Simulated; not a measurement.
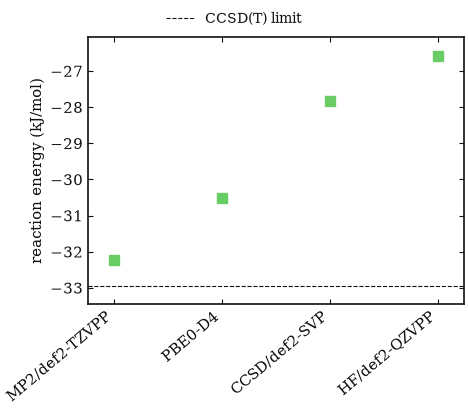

Electronic reaction energy of InHClF ([F][InH][Cl]) + HI (I) → InHIF ([F][InH][I]) + HCl (Cl) (SMILES in brackets) at several levels (functionals in def2-TZVPP unless a basis is named), isolated molecules at PBE0-D4 triple-zeta geometries, minima by their frequencies, no zero-point or thermal terms. The line is frozen-core CCSD(T) at the basis limit (MP2 extrapolated from triple and quadruple zeta, plus CCSD(T) less MP2 in a smaller set). The distance of MP2/def2-TZVPP and CCSD/def2-SVP to the limit includes basis error. Core potentials past Kr. The limit lies 6.3 kJ/mol from CCSD(T)/def2-TZVPP, so the line itself is uncertain by a part of that.

What range do the values span, the line included?

From −32.9 kJ/mol (CCSD(T) limit) to −26.6 kJ/mol (HF/def2-QZVPP).

Give the values.

```csv
level,kJ/mol,less CCSD(T) limit
MP2/def2-TZVPP,−32.2,0.7
PBE0-D4,−30.5,2.4
CCSD/def2-SVP,−27.8,5.1
HF/def2-QZVPP,−26.6,6.4
CCSD(T) limit,−32.9,0.0
```

Note: outer-core shells are correlated without core-valence functions, which makes the correlated values less sure; spin-orbit coupling is left out, and with In and I it can shift these values.
